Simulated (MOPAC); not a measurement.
Run report: CH₃BrF₂Sn, frequency calculation (part 1 of 2)

The run: frequency calculation of CH₃BrF₂Sn, SMILES [CH3][Sn]([F])([F])[Br]. Method and program: PM6-D3H4, closed shell, dispersion D3H4 (MOPAC 23.2.5).

The geometry was optimised with PM6-D3H4.

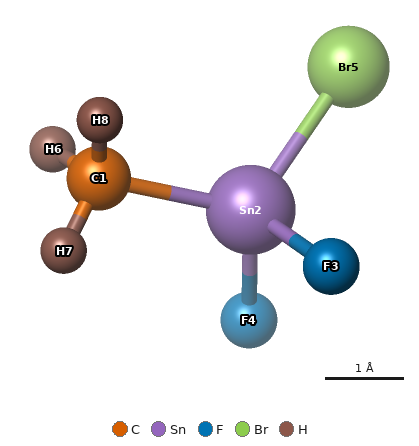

*The structure (ball-and-stick view, seen at a tilt; atoms are numbered from 1 in the order of the input). Sticks mark near contacts.*

Bond lengths as drawn: Br–Sn 2.42 Å, C–H 1.11 Å, C–Sn 2.11 Å and F–Sn 1.97 Å.

### Input file (job.mop)
```
THERMO(200,600,200) FORCE PM6-D3H4 AUX(PRECISION=9) THREADS=1


C -0.962692 1 -0.260338 1 0.678890 1
Sn 0.733937 1 0.146847 1 -0.498696 1
F 2.318914 1 0.322363 1 0.659227 1
F 1.115412 1 -1.392730 1 -1.668280 1
Br 0.649760 1 2.118303 1 -1.907654 1
H -1.848275 1 -0.397681 1 0.030157 1
H -0.785113 1 -1.191201 1 1.254759 1
H -1.141906 1 0.573959 1 1.383096 1
```

Hardware: 1 thread of Arm Neoverse V2, 24 GiB of memory available, shared host.

Launch command:
```bash
mopac job.mop
```

### The program's output
```
MOPAC v23.2.5
PM6-D3H4 CALCULATION RESULTS

 *  PM6-D3H4   - CORRECT DISPERSION AND HYDROGEN BOND TERMS USING THE D3H4 METHOD
 *  FORCE      - FORCE CALCULATION SPECIFIED
 *  THREADS=1  - MULTI-THREADING NOT USED
 *  AUX        - OUTPUT AUXILIARY INFORMATION
 *  THERMO     - THERMODYNAMIC QUANTITIES TO BE CALCULATED
THERMO(200,600,200) FORCE PM6-D3H4 AUX(PRECISION=9) THREADS=1

   ATOM   CHEMICAL          X               Y               Z
  NUMBER   SYMBOL      (ANGSTROMS)     (ANGSTROMS)     (ANGSTROMS)

     1       C         -0.96269200  *  -0.26033800  *   0.67889000  *
     2      Sn          0.73393700  *   0.14684700  *  -0.49869600  *
     3       F          2.31891400  *   0.32236300  *   0.65922700  *
     4       F          1.11541200  *  -1.39273000  *  -1.66828000  *
     5      Br          0.64976000  *   2.11830300  *  -1.90765400  *
     6       H         -1.84827500  *  -0.39768100  *   0.03015700  *
     7       H         -0.78511300  *  -1.19120100  *   1.25475900  *
     8       H         -1.14190600  *   0.57395900  *   1.38309600  *

          CARTESIAN COORDINATES

    NO.       ATOM           X           Y           Z

     1         C         -0.9627     -0.2603      0.6789
     2        Sn          0.7339      0.1468     -0.4987
     3         F          2.3189      0.3224      0.6592
     4         F          1.1154     -1.3927     -1.6683
     5        Br          0.6498      2.1183     -1.9077
     6         H         -1.8483     -0.3977      0.0302
     7         H         -0.7851     -1.1912      1.2548
     8         H         -1.1419      0.5740      1.3831

           Empirical Formula: C H3 Sn F2 Br  =     8 atoms

      MOLECULAR POINT GROUP   :   Cs

      RHF CALCULATION, NO. OF DOUBLY OCCUPIED LEVELS = 16

          HEAT OF FORMATION =    -144.961135 KCALS/MOLE

          CARTESIAN COORDINATE DERIVATIVES

   NUMBER  ATOM         X            Y            Z

     1       C      0.000164    -0.002444    -0.002026
     2      Sn     -0.000148    -0.002461     0.000135
     3       F     -0.000391     0.000171     0.001570
     4       F      0.001850    -0.000049     0.002253
     5      Br      0.001127     0.002215    -0.001765
     6       H     -0.003629     0.000506     0.003071
     7       H      0.002550     0.002321    -0.003265
     8       H     -0.001522    -0.000259     0.000027

 DIPOLE           X         Y         Z       TOTAL
 POINT-CHG.    -4.041    -0.875    -1.374     4.357
 HYBRID         0.380     0.056     0.088     0.394
 SUM           -3.662    -0.819    -1.286     3.966

          GRADIENT NORM =   0.00919

          MOLECULAR WEIGHT =  251.63

          ROTATIONAL CONSTANTS IN CM(-1)

          A =    0.08733872   B =    0.03396785   C =    0.03373719

           PRINCIPAL MOMENTS OF INERTIA IN UNITS OF 10**(-40)*GRAM-CM**2

          A =      320.5079   B =      824.0956   C =      829.7298

          ORIENTATION OF MOLECULE IN FORCE CALCULATION

    NO.       ATOM         X         Y         Z

     1          C      -2.4249    0.2872    0.4519
     2         Sn      -0.3199    0.2872    0.4519
     3          F       0.3438    2.1428    0.4519
     4          F       0.3441   -0.4999    2.1322
     5         Br       0.7819   -0.8715   -1.3709
     6          H      -2.8023   -0.7520    0.4906
     7          H      -2.7839    0.8386    1.3445
     8          H      -2.8019    0.7873   -0.4602

    FIRST DERIVATIVES WILL BE USED IN THE CALCULATION OF SECOND DERIVATIVES

          ESTIMATED TIME TO COMPLETE CALCULATION =        0.38 SECONDS

    FOR POINT-GROUP Cs   THERE ARE   2 UNIQUE SYMMETRY FUNCTIONS.

 STEP:   1 TIME =     0.00 SECS, INTEGRAL =      0.00 TIME LEFT: 172799.99
 STEP:   2 TIME =     0.00 SECS, INTEGRAL =      0.01 TIME LEFT: 172799.98
 STEP:   3 TIME =     0.00 SECS, INTEGRAL =      0.01 TIME LEFT: 172799.98
 STEP:   4 TIME =     0.01 SECS, INTEGRAL =      0.02 TIME LEFT: 172799.97
 STEP:   5 TIME =     0.00 SECS, INTEGRAL =      0.02 TIME LEFT: 172799.97
 STEP:   6 TIME =     0.00 SECS, INTEGRAL =      0.03 TIME LEFT: 172799.96
 STEP:   7 TIME =     0.00 SECS, INTEGRAL =      0.03 TIME LEFT: 172799.96
 STEP:   8 TIME =     0.00 SECS, INTEGRAL =      0.04 TIME LEFT: 172799.96
 STEP:   9 TIME =     0.00 SECS, INTEGRAL =      0.04 TIME LEFT: 172799.95
 STEP:  10                       INTEGRAL =      0.04 TIME LEFT: 172799.95
 STEP:  11                       INTEGRAL =      0.04 TIME LEFT: 172799.95
 STEP:  12                       INTEGRAL =      0.04 TIME LEFT: 172799.95
 STEP:  13 TIME =     0.00 SECS, INTEGRAL =      0.04 TIME LEFT: 172799.95
 STEP:  14 TIME =     0.00 SECS, INTEGRAL =      0.05 TIME LEFT: 172799.95
 STEP:  15 TIME =     0.01 SECS, INTEGRAL =      0.05 TIME LEFT: 172799.94
 STEP:  16 TIME =     0.00 SECS, INTEGRAL =      0.06 TIME LEFT: 172799.93
 STEP:  17 TIME =     0.00 SECS, INTEGRAL =      0.06 TIME LEFT: 172799.93
 STEP:  18 TIME =     0.01 SECS, INTEGRAL =      0.07 TIME LEFT: 172799.92
 STEP:  19 TIME =     0.00 SECS, INTEGRAL =      0.07 TIME LEFT: 172799.92
 STEP:  20 TIME =     0.00 SECS, INTEGRAL =      0.08 TIME LEFT: 172799.91
 STEP:  21 TIME =     0.00 SECS, INTEGRAL =      0.08 TIME LEFT: 172799.91
 STEP:  22                       INTEGRAL =      0.08 TIME LEFT: 172799.91
 STEP:  23                       INTEGRAL =      0.08 TIME LEFT: 172799.91
 STEP:  24                       INTEGRAL =      0.08 TIME LEFT: 172799.91

(To convert to Hartree/Bohr^2, multiply by (10^(-21) x N x a0^2)/(4.184 x 627.51) =  0.0642)

           FORCE MATRIX IN MILLIDYNES/ANGSTROM

                  C  1      Sn  2       F  3       F  4      Br  5       H  6
 ------------------------------------------------------------------------------
     C    1   9.362746
    Sn    2   1.717161   7.355188
     F    3   0.132992   3.418473   3.559488
     F    4   0.132919   3.418473   0.106197   3.559488
    Br    5   0.113451   1.484616   0.103334   0.103388   1.658184
     H    6   3.501724   0.476391   0.022401   0.022884   0.018805   4.279102
     H    7   3.486916   0.493326   0.025454   0.025575   0.019586   0.572338
     H    8   3.501708   0.476633   0.022937   0.022510   0.018708   0.571630

                  H  7       H  8
 ------------------------------
     H    7   4.264486
     H    8   0.572366   4.279102

          HEAT OF FORMATION =    -144.961135 KCALS/MOLE

          ZERO POINT ENERGY      23.583 KCAL/MOL

         NOTE: SYSTEM IS NOT A GROUND STATE, THEREFORE ZERO POINT
         ENERGY IS NOT MEANINGFULL. ZERO POINT ENERGY PRINTED
         DOES NOT INCLUDE THE  1 IMAGINARY FREQUENCIES

           NORMAL COORDINATE ANALYSIS (Total motion = 1 Angstrom)

   Root No.       1         2         3         4         5         6         7         8

                 1 A"      1 A'      2 A"      3 A"      2 A'      3 A'      4 A'      5 A'

                -121.0      77.4      98.7     138.4     144.3     149.8     240.1     571.8

           1    0.0000   -0.0231   -0.0000    0.0001   -0.0021   -0.0582    0.0917    0.2344
           2    0.0020    0.0868    0.0116    0.1302    0.0564   -0.0431    0.0020    0.0021
           3   -0.0013    0.1365   -0.0074   -0.0828    0.0886   -0.0678    0.0031    0.0034
           4   -0.0000   -0.0222    0.0000   -0.0000    0.0004   -0.0582    0.0848   -0.0200
           5   -0.0012   -0.0082    0.0702   -0.0255   -0.0165   -0.0068   -0.0854    0.0071
           6    0.0008   -0.0129   -0.0446    0.0162   -0.0260   -0.0107   -0.1343    0.0112
           7    0.0019    0.0064   -0.1816   -0.0767   -0.0339    0.1888   -0.0408   -0.0284
           8   -0.0018   -0.0170    0.1339    0.0037   -0.0036   -0.0971   -0.0385   -0.0782
           9    0.0056   -0.0551    0.2705   -0.0193    0.1655    0.0687    0.0364    0.0004
          10   -0.0019    0.0063    0.1815    0.0767   -0.0339    0.1890   -0.0409   -0.0284
          11   -0.0058   -0.0427   -0.1882    0.0189    0.1513    0.1033    0.0493    0.0335
          12   -0.0008   -0.0388   -0.2361    0.0049    0.0670   -0.0586   -0.0194   -0.0706
          13    0.0000    0.0343   -0.0000    0.0000    0.0160    0.0077   -0.1238    0.0007
          14    0.0031    0.0092   -0.0931    0.0066   -0.0220    0.0171    0.1230   -0.0003
          15   -0.0020    0.0145    0.0592   -0.0042   -0.0347    0.0269    0.1935   -0.0005
          16   -0.0068   -0.0777    0.0363   -0.1022   -0.0514   -0.0353    0.0404    0.1962
          17    0.0200    0.1088   -0.0013    0.1679    0.0775   -0.0535    0.0254    0.0023
          18    0.3252    0.1740    0.0109   -0.1140    0.1236   -0.0864    0.0418   -0.0008
          19    0.0002    0.0829   -0.0000    0.0001    0.0982   -0.1090    0.2019    0.1818
          20    0.2773    0.1071    0.0104    0.1645    0.0763   -0.0528    0.0232    0.0001
          21   -0.1761    0.1687   -0.0067   -0.1045    0.1200   -0.0831    0.0366    0.0001
          22    0.0066   -0.0776   -0.0363    0.1025   -0.0513   -0.0353    0.0404    0.1963
          23   -0.2859    0.1114   -0.0104    0.1744    0.0792   -0.0555    0.0272   -0.0017
          24   -0.1563    0.1724   -0.0035   -0.1035    0.1225   -0.0851    0.0407    0.0017

   Root No.       9        10        11        12        13        14        15        16

                 6 A'      4 A"      5 A"      7 A'      8 A'      6 A"      9 A'     10 A'

                 606.5     611.0     836.3     837.5    1313.3    1326.0    1329.7    2673.9

           1    0.1686   -0.0000   -0.0000    0.0012   -0.0546   -0.0000   -0.0331   -0.0005
           2   -0.0028   -0.0140   -0.0560   -0.0347    0.0118   -0.0433   -0.0272   -0.0269
           3   -0.0041    0.0089    0.0357   -0.0546    0.0185    0.0275   -0.0429   -0.0422
           4   -0.0414   -0.0001   -0.0000   -0.0000   -0.0012    0.0000   -0.0007    0.0000
           5   -0.0161   -0.0779    0.0042    0.0024   -0.0000    0.0003    0.0002   -0.0001
           6   -0.0253    0.0495   -0.0027    0.0038   -0.0000   -0.0002    0.0002   -0.0001
           7    0.0652    0.1270    0.0014    0.0013    0.0000    0.0004    0.0002   -0.0000
           8    0.1790    0.3488   -0.0018   -0.0007   -0.0000   -0.0003   -0.0003   -0.0000
           9    0.0007    0.0015    0.0008   -0.0014   -0.0000    0.0001   -0.0001   -0.0001
          10    0.0651   -0.1267   -0.0015    0.0012    0.0000   -0.0004    0.0003    0.0000
          11   -0.0753    0.1469   -0.0014   -0.0010   -0.0001   -0.0002    0.0000   -0.0000
          12    0.1624   -0.3164    0.0013   -0.0013   -0.0000    0.0003   -0.0003   -0.0000
          13    0.0002    0.0000    0.0000   -0.0006    0.0002   -0.0000   -0.0001    0.0000
          14   -0.0004   -0.0005   -0.0003   -0.0000    0.0000    0.0000   -0.0000    0.0000
          15   -0.0006    0.0003    0.0002   -0.0000    0.0000   -0.0000   -0.0001   -0.0000
          16    0.1237   -0.0651   -0.4064   -0.2211    0.2262    0.1047    0.2272    0.0822
          17    0.0014    0.0112    0.1054    0.0623   -0.0884   -0.0577   -0.0690    0.2171
          18    0.0035   -0.0101   -0.0503    0.0775   -0.1663   -0.2187    0.3916   -0.0424
          19    0.1509   -0.0000   -0.0007    0.4299    0.3302    0.0003    0.0217   -0.1618
          20    0.0018    0.0123    0.0649    0.0559    0.0635    0.3789   -0.0013    0.2410
          21    0.0031   -0.0078   -0.0415    0.0881    0.1002   -0.2407   -0.0020    0.3793
          22    0.1237    0.0651    0.4072   -0.2199    0.2262   -0.1046    0.2275    0.0820
          23    0.0023    0.0138    0.0898    0.0443   -0.1132    0.1736    0.3835   -0.1308
          24    0.0029   -0.0058   -0.0742    0.0889   -0.1506    0.1451    0.1041    0.1786

   Root No.      17        18

                 7 A"     11 A'

                2680.0    2861.9

           1   -0.0000   -0.0202
           2   -0.0466   -0.0001
           3    0.0296   -0.0001
           4    0.0000   -0.0004
           5   -0.0001    0.0000
           6    0.0001   -0.0000
           7    0.0000    0.0001
           8   -0.0000    0.0002
           9    0.0000   -0.0001
          10   -0.0000    0.0001
          11   -0.0000    0.0000
          12    0.0000    0.0001
          13   -0.0000    0.0000
          14   -0.0000   -0.0000
          15   -0.0000    0.0000
          16    0.1595    0.0974
          17    0.4228    0.3133
          18    0.0003   -0.0150
          19   -0.0000    0.0903
          20   -0.0344   -0.1658
          21    0.0219   -0.2609
          22   -0.1592    0.0970
          23    0.1796   -0.1469
          24   -0.3829    0.2773

           MASS-WEIGHTED COORDINATE ANALYSIS (NORMAL COORDINATES)

   Root No.       1         2         3         4         5         6         7         8

                 1 A"      1 A'      2 A"      3 A"      2 A'      3 A'      4 A'      5 A'

                -121.0      77.4      98.7     138.4     144.3     149.8     240.1     571.8

           1    0.0000   -0.0896   -0.0000    0.0003   -0.0057   -0.1260    0.1025    0.7738
           2    0.0123    0.3370    0.0158    0.5111    0.1564   -0.0932    0.0022    0.0069
           3   -0.0078    0.5303   -0.0101   -0.3248    0.2457   -0.1466    0.0034    0.0112
           4   -0.0000   -0.2706    0.0001   -0.0003    0.0031   -0.3962    0.2979   -0.2072
           5   -0.0226   -0.0999    0.2997   -0.3149   -0.1438   -0.0462   -0.3001    0.0742
           6    0.0144   -0.1573   -0.1904    0.2001   -0.2263   -0.0731   -0.4721    0.1165
           7    0.0143    0.0311   -0.3102   -0.3786   -0.1183    0.5140   -0.0574   -0.1179
           8   -0.0136   -0.0832    0.2286    0.0181   -0.0127   -0.2643   -0.0541   -0.3245
           9    0.0426   -0.2691    0.4620   -0.0953    0.5769    0.1871    0.0512    0.0015
          10   -0.0143    0.0308    0.3100    0.3786   -0.1181    0.5145   -0.0575   -0.1181
          11   -0.0443   -0.2085   -0.3214    0.0934    0.5276    0.2812    0.0693    0.1390
          12   -0.0058   -0.1897   -0.4031    0.0242    0.2336   -0.1594   -0.0273   -0.2931
          13    0.0000    0.3435   -0.0000    0.0002    0.1142    0.0429   -0.3571    0.0059
          14    0.0488    0.0920   -0.3261    0.0666   -0.1575    0.0956    0.3547   -0.0027
          15   -0.0310    0.1448    0.2073   -0.0421   -0.2477    0.1504    0.5581   -0.0043
          16   -0.0120   -0.0874    0.0143   -0.1162   -0.0413   -0.0221    0.0131    0.1876
          17    0.0353    0.1224   -0.0005    0.1908    0.0622   -0.0335    0.0082    0.0022
          18    0.5721    0.1958    0.0043   -0.1296    0.0992   -0.0541    0.0135   -0.0008
          19    0.0003    0.0933   -0.0000    0.0001    0.0789   -0.0684    0.0654    0.1738
          20    0.4878    0.1205    0.0041    0.1870    0.0613   -0.0331    0.0075    0.0000
          21   -0.3099    0.1898   -0.0026   -0.1188    0.0964   -0.0521    0.0119    0.0001
          22    0.0117   -0.0873   -0.0143    0.1165   -0.0412   -0.0222    0.0131    0.1877
          23   -0.5029    0.1253   -0.0041    0.1982    0.0636   -0.0348    0.0088   -0.0016
          24   -0.2750    0.1939   -0.0014   -0.1177    0.0984   -0.0534    0.0132    0.0016

   Root No.       9        10        11        12        13        14        15        16

                 6 A'      4 A"      5 A"      7 A'      8 A'      6 A"      9 A'     10 A'

                 606.5     611.0     836.3     837.5    1313.3    1326.0    1329.7    2673.9
```

Run time: the MOPAC run behind this (8 atoms in its input) took 0.14 s of wall time on one thread of Arm Neoverse V2. The machine was shared with other jobs, which can slow a run.
